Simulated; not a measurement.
## A ladder of methods for [SnH5]− (SMILES [H][Sn-]([H])([H])([H])[H])

[SnH5]−: 6 atoms, total charge -1, spin state singlet. As SMILES, `[H][Sn-]([H])([H])([H])[H]`. Geometry: a GFN2-xTB relaxation, a rough one for these elements and not checked as a minimum.

```xyz
6

Sn    0.0004   -0.0014    0.0004
H    -0.0201   -0.0063    1.8858
H     0.0203    0.0107   -1.8880
H     1.7828    0.0108    0.0189
H    -0.9025    1.5360   -0.0034
H    -0.8810   -1.5498   -0.0136
```

Each level gives the energy change with the Sn1–H2 bond stretched from 1.885 to 2.357 Å (eV). The values are calculated.

```csv
level,kind,program,value (eV),less FCI/STO-3G,CPU time (all runs)
r2SCAN/STO-3G (restricted),meta-GGA,unnamed code,1.08,-0.15,4.4 s
B3LYP/STO-3G (restricted),global hybrid,unnamed code,1.10,-0.13,2.3 s
PBE0/STO-3G (restricted),global hybrid,unnamed code,1.15,-0.08,2.4 s
CAM-B3LYP/STO-3G (restricted),range-separated hybrid,unnamed code,1.22,-0.01,2.6 s
CCSD(T)/STO-3G (restricted),coupled cluster or CI,unnamed code,1.23,0.00,0.94 s
CCSD/STO-3G (restricted),coupled cluster or CI,unnamed code,1.24,+0.01,0.93 s
CCSDT/STO-3G (restricted),coupled cluster or CI,unnamed code,1.22,-0.01,0.99 s
CCSDTQ/STO-3G (restricted),coupled cluster or CI,unnamed code,1.23,0.00,15 s
FCI/STO-3G,exact in the basis,unnamed code,1.23,0.00,4.2 s
```

FCI/STO-3G is exact within its basis and frozen core, so for wave-function methods in that basis the difference is their error; functionals converge differently with the basis, so for them it is only a difference. All-electron rows without a relativistic Hamiltonian named are non-relativistic. Sets without diffuse functions describe the anion poorly. The first shape isn't each level's own minimum. The values span 1.08 to 1.24 eV. All rows use very small basis sets, so even the best lies far from the true value. In the correlated wave-function rows the outer d shell of Sn is correlated, in sets not made for it. CPU times are rough (shared hosts): they show what a rung costs within a factor of a few.

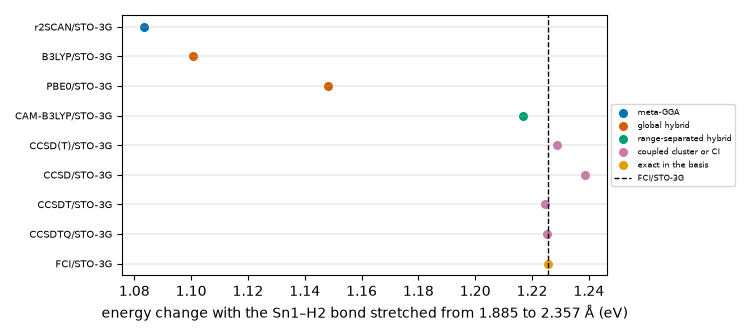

The values of the table, level by level.
